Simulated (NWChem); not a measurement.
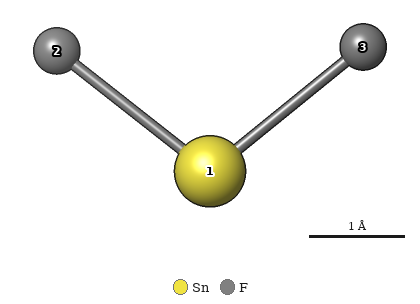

The structure as given in the input (ball-and-stick view, seen on its broad side; atoms are numbered from 1 in the order of the input). Sticks mark near contacts. Bond lengths as drawn: F–Sn 2.08 Å.

Energy and gradient calculation, with input and output: SnF2

- system: SnF2, SMILES [F][Sn][F]
- method: MN12-SX/6-31G*/LANL2DZ, RKS, core potentials LANL2DZ (NWChem 7.3.0)

The geometry comes from this level: GFN2-xTB.

Output:
```
Northwest Computational Chemistry Package (NWChem) 7.3.0
             --------------------------------------------------------

           Job information
           ---------------

    nwchem branch   = 7.3.0
    use scalapack   = T
    input           = struct.nw
    prefix          = struct.
    data base       = ./struct.db
    status          = startup
    nproc           =        1

           Memory information
           ------------------

    heap     =     72089596 doubles =      550.0 Mbytes
    stack    =     72089601 doubles =      550.0 Mbytes
    global   =    144179200 doubles =     1100.0 Mbytes (distinct from heap & stack)
    total    =    288358397 doubles =     2200.0 Mbytes
    verify   = yes
    hardfail = no

           Directory information
           ---------------------

  0 permanent = .
  0 scratch   = .

                                NWChem Input Module
                                -------------------

                                   F2Sn MN12-SX
                                   ------------

 Scaling coordinates for geometry "geometry" by  1.889725989
 (inverse scale =  0.529177249)

                             Geometry "geometry" -> ""
                             -------------------------

 Output coordinates in angstroms (scale by  1.889725989 to convert to a.u.)

  No.       Tag          Charge          X              Y              Z
 ---- ---------------- ---------- -------------- -------------- --------------
    1 Sn                  50.0000     0.00529000    -0.00756000    -0.86515000
    2 F                    9.0000     1.61831000    -0.02123000     0.44306000
    3 F                    9.0000    -1.62361000     0.02879000     0.42209000

      Atomic Mass
      -----------

      Sn               117.901800
      F                 18.998400

 Effective nuclear repulsion energy (a.u.)     242.5586267069

            Nuclear Dipole moment (a.u.)
            ----------------------------
        X                 Y               Z
 ---------------- ---------------- ----------------
     0.4096925943    -0.5857394674   -67.0307539998

            XYZ format geometry
            -------------------
     3
 geometry
 Sn                    0.00529000    -0.00756000    -0.86515000
 F                     1.61831000    -0.02123000     0.44306000
 F                    -1.62361000     0.02879000     0.42209000

 ==============================================================================
                                internuclear distances
 ------------------------------------------------------------------------------
       center one      |      center two      | atomic units |  angstroms
 ------------------------------------------------------------------------------
    2 F                |   1 Sn               |     3.92474  |     2.07688
    3 F                |   1 Sn               |     3.92391  |     2.07644
 ------------------------------------------------------------------------------
                         number of included internuclear distances:          2
 ==============================================================================

 ==============================================================================
                                 internuclear angles
 ------------------------------------------------------------------------------
        center 1       |       center 2       |       center 3       |  degrees
 ------------------------------------------------------------------------------
    2 F                |   1 Sn               |   3 F                |   102.64
 ------------------------------------------------------------------------------
                            number of included internuclear angles:          1
 ==============================================================================

 Summary of "ao basis" -> "" (spherical)
 ------------------------------------------------------------------------------
       Tag                 Description            Shells   Functions and Types
 ---------------- ------------------------------  ------  ---------------------
 Sn                         LANL2DZ                  4        8   2s2p
 *                           6-31G*                all atoms except Sn

                 ECP       "ecp basis" -> "" (cartesian)
                -----
  [basis functions not shown]

                                 NWChem DFT Module
                                 -----------------

                                   F2Sn MN12-SX

                      Basis "ao basis" -> "ao basis" (spherical)
                      -----
  [basis functions not shown]

 Summary of "ao basis" -> "ao basis" (spherical)
 ------------------------------------------------------------------------------
       Tag                 Description            Shells   Functions and Types
 ---------------- ------------------------------  ------  ---------------------
 Sn                         LANL2DZ                  4        8   2s2p
 F                           6-31G*                  6       14   3s2p1d

 Summary of "ao basis" -> "ao basis" (spherical)
 ------------------------------------------------------------------------------
       Tag                 Description            Shells   Functions and Types
 ---------------- ------------------------------  ------  ---------------------
 Sn                         LANL2DZ                  4        8   2s2p
 F                           6-31G*                  6       14   3s2p1d

  int_init: cando_txs set to always be  F
  Caching 1-el integrals

            General Information
            -------------------
          SCF calculation type: DFT
          Wavefunction type:  closed shell.
          No. of atoms     :     3
          No. of electrons :    22
           Alpha electrons :    11
            Beta electrons :    11
          Charge           :     0
          Spin multiplicity:     1
          Use of symmetry is: off; symmetry adaption is: off
          Maximum number of iterations: 200
          This is a Direct SCF calculation.
          AO basis - number of functions:    36
                     number of shells:    16
          Convergence on energy requested:  1.00D-06
          Convergence on density requested:  1.00D-05
          Convergence on gradient requested:  5.00D-04

              XC Information
              --------------
                      MN12-SX Method XC Functional
                     Hartree-Fock (Exact) Exchange  0.250
                       MN12-SX Exchange Functional  1.000
                     MN12-SX Correlation Potential  1.000

           Range-Separation Parameters
           ---------------------------
           Alpha           :  0.00
           Beta            :  1.00
           Gamma           :  0.11
           Short-Range HF  :     T

             Grid Information
             ----------------
          Grid used for XC integration:  coarse
          Radial quadrature: Mura-Knowles
          Angular quadrature: Lebedev.
          Tag              B.-S. Rad. Rad. Pts. Rad. Cut. Ang. Pts.
          ---              ---------- --------- --------- ---------
          Sn                  1.45      104           6.0       302
          F                   0.50       35           7.0       302
          Grid pruning is: on
          Number of quadrature shells:   174
          Spatial weights used:  Erf1

          Convergence Information
          -----------------------
          Convergence aids based upon iterative change in
          total energy or number of iterations.
          Levelshifting, if invoked, occurs when the
          HOMO/LUMO gap drops below (HL_TOL):  1.00D-02
          DIIS, if invoked, will attempt to extrapolate
          using up to (NFOCK): 10 stored Fock matrices.

                    Damping( 0%)  Levelshifting(0.5)       DIIS
                  --------------- ------------------- ---------------
          dE  on:    start            ASAP                start
          dE off:    2 iters        200 iters           200 iters

      Screening Tolerance Information
      -------------------------------
          Density screening/tol_rho:  1.00D-10
          AO Gaussian exp screening on grid/accAOfunc:  14
          CD Gaussian exp screening on grid/accCDfunc:  20
          XC Gaussian exp screening on grid/accXCfunc:  20
          Schwarz screening/accCoul:  1.00D-08

      Superposition of Atomic Density Guess
      -------------------------------------

 Sum of atomic energies:        -202.44163165

      Non-variational initial energy
      ------------------------------

 Total energy =    -201.510531
 1-e energy   =    -346.112106
 2-e energy   =     113.034719
 HOMO         =      -0.365670
 LUMO         =      -0.050481

   Time after variat. SCF:      0.1

     ---------------------------------------------
      Total Density - Mulliken Population Analysis
     ---------------------------------------------

    Atom       Charge   Shell Charges
 -----------   ------   -------------------------------------------------------
    1 Sn   4     2.31   0.48  1.48  0.25  0.10
    2 F    9     9.85   2.00  0.97  3.54  1.01  2.32  0.00
    3 F    9     9.85   2.00  0.97  3.54  1.01  2.32  0.00
   Time prior to 1st pass:      0.1

 Grid_pts file          = ./struct.gridpts.0
 Record size in doubles =  12289        No. of grid_pts per rec  =   3070
 Max. records in memory =     20        Max. recs in file   = *********

           Memory utilization after 1st SCF pass:
           Heap Space remaining (MW):       38.28            38284348
          Stack Space remaining (MW):       72.09            72089276

   convergence    iter        energy       DeltaE   RMS-Dens  Diis-err    time
 ---------------- ----- ----------------- --------- --------- ---------  ------
 d= 0,ls=0.0,diis     1   -202.8301537262 -2.34D+02  4.76D-02  1.27D+00     0.2
 d= 0,ls=0.0,diis     2   -202.3403150381  4.90D-01  3.40D-02  6.33D+00     0.3
 d= 0,ls=0.0,diis     3   -202.9653791773 -6.25D-01  4.99D-03  1.70D-02     0.4
 d= 0,ls=0.0,diis     4   -202.9693090713 -3.93D-03  8.34D-04  1.95D-03     0.5
 d= 0,ls=0.0,diis     5   -202.9695305792 -2.22D-04  2.07D-04  6.64D-05     0.6
  Resetting Diis
 d= 0,ls=0.0,diis     6   -202.9695327159 -2.14D-06  1.09D-04  6.01D-05     0.7
 d= 0,ls=0.0,diis     7   -202.9695383472 -5.63D-06  3.34D-05  9.26D-07     0.8
 d= 0,ls=0.0,diis     8   -202.9695382035  1.44D-07  2.13D-05  2.68D-06     0.9
 d= 0,ls=0.0,diis     9   -202.9695384505 -2.47D-07  2.04D-06  2.13D-08     1.0

         Total DFT energy =     -202.969538450486
      One electron energy =     -348.875466252296
           Coulomb energy =      136.175108047173
    Exchange-Corr. energy =      -21.836036926203
 Nuclear repulsion energy =       31.566856680839

 Numeric. integr. density =       21.999996728914

     Total iterative time =      1.0s

     ---------------------------------------------
      Total Density - Mulliken Population Analysis
     ---------------------------------------------

    Atom       Charge   Shell Charges
 -----------   ------   -------------------------------------------------------
    1 Sn   4     2.78   0.46  1.40  0.69  0.24
    2 F    9     9.61   2.00  0.92  3.24  1.07  2.37  0.00
    3 F    9     9.61   2.00  0.92  3.24  1.07  2.37  0.00

     -------------------------------------------
      Total Density - Lowdin Population Analysis
     -------------------------------------------

    Atom       Charge   Shell Charges
 -----------   ------   -------------------------------------------------------
    1 Sn   4     2.91   0.59  1.23  0.69  0.40
    2 F    9     9.55   1.99  0.94  3.16  0.99  2.46  0.01
    3 F    9     9.55   1.99  0.94  3.16  0.99  2.46  0.01

 center of mass
 --------------
 x =   0.00633966 y =  -0.00906337 z =  -1.03719223

 moments of inertia (a.u.)
 ------------------
         172.930701125701           5.510100837419          -1.248770899314
           5.510100837419         529.363527758140          -1.474563259874
          -1.248770899314          -1.474563259874         356.628966027349

     Multipole analysis of the density
     ---------------------------------

     L   x y z        total         alpha         beta         nuclear
     -   - - -        -----         -----         ----         -------
     0   0 0 0      0.000000    -11.000000    -11.000000     22.000000

     1   1 0 0      0.009533      0.029843      0.029843     -0.050153
     1   0 1 0     -0.014259     -0.042845     -0.042845      0.071432
     1   0 0 1     -1.632561     -4.903522     -4.903522      8.174482

     2   2 0 0    -24.882760    -96.888913    -96.888913    168.895066
     2   1 1 0      0.159023      1.383064      1.383064     -2.607106
     2   1 0 1     -0.051798     -0.502606     -0.502606      0.953415
     2   0 2 0    -14.587031     -7.314486     -7.314486      0.041941
     2   0 1 1     -0.019315     -0.100495     -0.100495      0.181676
     2   0 0 2    -16.911764    -19.819182    -19.819182     22.726601

            General Information
            -------------------
          SCF calculation type: DFT
          Wavefunction type:  closed shell.
          No. of atoms     :     3
          No. of electrons :    22
           Alpha electrons :    11
            Beta electrons :    11
          Charge           :     0
          Spin multiplicity:     1
          Use of symmetry is: off; symmetry adaption is: off
          Maximum number of iterations: 200
          This is a Direct SCF calculation.
          AO basis - number of functions:    36
                     number of shells:    16
          Convergence on energy requested:  1.00D-06
          Convergence on density requested:  1.00D-05
          Convergence on gradient requested:  5.00D-04

              XC Information
              --------------
                      MN12-SX Method XC Functional
                     Hartree-Fock (Exact) Exchange  0.250
                       MN12-SX Exchange Functional  1.000
                     MN12-SX Correlation Potential  1.000

           Range-Separation Parameters
           ---------------------------
           Alpha           :  0.00
           Beta            :  1.00
           Gamma           :  0.11
           Short-Range HF  :     T

             Grid Information
             ----------------
          Grid used for XC integration:  coarse
          Radial quadrature: Mura-Knowles
          Angular quadrature: Lebedev.
          Tag              B.-S. Rad. Rad. Pts. Rad. Cut. Ang. Pts.
          ---              ---------- --------- --------- ---------
          Sn                  1.45      104           6.0       302
          F                   0.50       35           7.0       302
          Grid pruning is: on
          Number of quadrature shells:   174
          Spatial weights used:  Erf1

          Convergence Information
          -----------------------
          Convergence aids based upon iterative change in
          total energy or number of iterations.
          Levelshifting, if invoked, occurs when the
          HOMO/LUMO gap drops below (HL_TOL):  1.00D-02
          DIIS, if invoked, will attempt to extrapolate
          using up to (NFOCK): 10 stored Fock matrices.

                    Damping( 0%)  Levelshifting(0.5)       DIIS
                  --------------- ------------------- ---------------
          dE  on:    start            ASAP                start
          dE off:    2 iters        200 iters           200 iters

      Screening Tolerance Information
      -------------------------------
          Density screening/tol_rho:  1.00D-10
          AO Gaussian exp screening on grid/accAOfunc:  14
          CD Gaussian exp screening on grid/accCDfunc:  20
          XC Gaussian exp screening on grid/accXCfunc:  20
          Schwarz screening/accCoul:  1.00D-08

  int_init: cando_txs set to always be  F
  intd_init: cando_txs set to always be  F

                            NWChem DFT Gradient Module
                            --------------------------

                                   F2Sn MN12-SX

  charge          =   0.00
  wavefunction    = closed shell

  int_init: cando_txs set to always be  F
  intd_init: cando_txs set to always be  F

                         DFT ENERGY GRADIENTS

    atom               coordinates                        gradient
                 x          y          z           x          y          z
   1 Sn      0.009997  -0.014286  -1.634896    0.000408  -0.000625  -0.071524
   2 F       3.058162  -0.040119   0.837262    0.051824  -0.000490   0.036111
   3 F      -3.068178   0.054405   0.797634   -0.052231   0.001115   0.035413

                 ----------------------------------------
                 |  Time  |  1-e(secs)   |  2-e(secs)   |
                 ----------------------------------------
                 |  CPU   |       0.04   |       0.26   |
                 ----------------------------------------
                 |  WALL  |       0.04   |       0.26   |
                 ----------------------------------------

 Task  times  cpu:        1.4s     wall:        1.4s
 Total times  cpu:        1.4s     wall:        1.4s
```

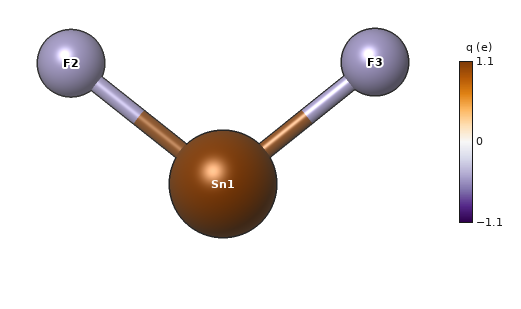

Löwdin charges, as the colour of each atom (ball-and-stick view, seen on its broad side; atoms are numbered from 1 in the order of the input). By element: Sn +1.09 and F −0.55 e.

This output came from the following input.

Input file:
```
start struct
title "F2Sn MN12-SX"
memory 2200 mb

geometry units angstroms noautosym nocenter noautoz
 Sn       0.005290      -0.007560      -0.865150
 F        1.618310      -0.021230       0.443060
 F       -1.623610       0.028790       0.422090
end

basis spherical bse
 * library 6-31G* except Sn
 Sn library LANL2DZ
end

ecp bse
 Sn library LANL2DZ
end

dft
 xc mn12-sx
 grid coarse
 convergence energy 1e-06
 iterations 200
 mulliken
 noprint "final vectors analysis"
end

task dft gradient
```

Command:
```bash
nwchem struct.nw > struct.out
```

Results in brief:

- outcome: converged
- total energy: −202.969538 hartree
- basis functions: 36
- largest force: 3.678 eV/Å
- dipole moment: 4.15 D
- hardware: 1 thread of Intel Xeon (Granite Rapids), 16 GiB of memory available, shared host
- wall time: 2 s
- peak memory: 0.1 GiB
